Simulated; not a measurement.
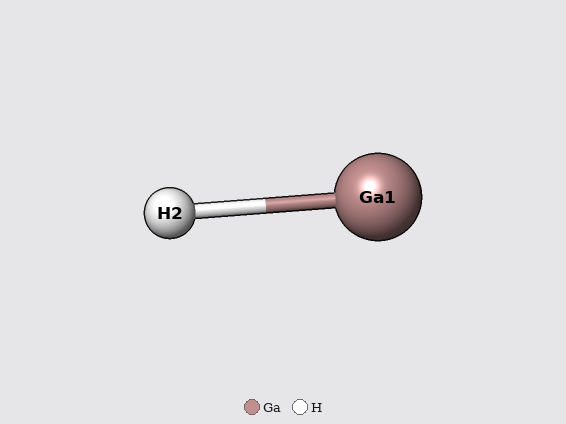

Harmonic vibrations computed with RKS PBE0-D4/def2-TZVP at a stationary point of the same level.

Is this a minimum or a saddle point?

Answer. A minimum: no imaginary frequency, and the lowest mode lies at 1599 cm⁻¹.

List the wavenumbers.

Answer. 1 modes: 1599 cm⁻¹.

Timing: the PBE0-D4/def2-TZVP vibrational analysis behind this (2 atoms in its input) took 3.1 s of wall time on 2 threads of Arm Neoverse V2. The host was shared, so the time is rough. The program was a development build.
